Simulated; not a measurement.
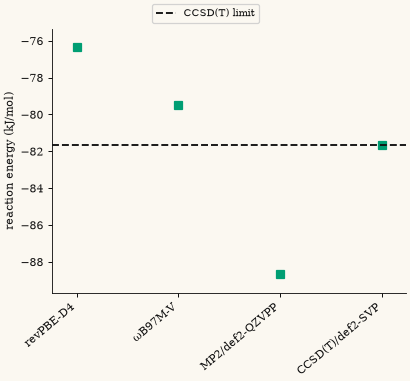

Electronic reaction energy of PH₃Se (P[SeH]) + BSiNH₅Cl (NB[SiH2]Cl) → SiPH₄Cl (P[SiH2]Cl) + BNH₄Se (NB[SeH]) (SMILES in brackets) at several levels (functionals in def2-TZVPP unless a basis is named), isolated molecules at PBE0-D4 triple-zeta geometries, minima by their frequencies, no zero-point or thermal terms. The line is frozen-core CCSD(T) at the basis limit (MP2 extrapolated from triple and quadruple zeta, plus CCSD(T) less MP2 in a smaller set). The distance of MP2/def2-QZVPP and CCSD(T)/def2-SVP to the limit includes basis error.

Which level comes closest to the line (CCSD(T) limit), and which misses most?

Closest CCSD(T)/def2-SVP (−81.7 kJ/mol), against −81.6 kJ/mol; farthest MP2/def2-QZVPP (−88.7 kJ/mol).

Give the values.

```
           level  kJ/mol  less CCSD(T) limit
       revPBE-D4   −76.3                 5.3
         ωB97M-V   −79.5                 2.1
  MP2/def2-QZVPP   −88.7                −7.1
CCSD(T)/def2-SVP   −81.7                 0.0
   CCSD(T) limit   −81.6                 0.0
```

Note: no scalar relativity up to krypton; outer-core shells are correlated without core-valence functions, which makes the correlated values less sure; one conformer of each flexible molecule.
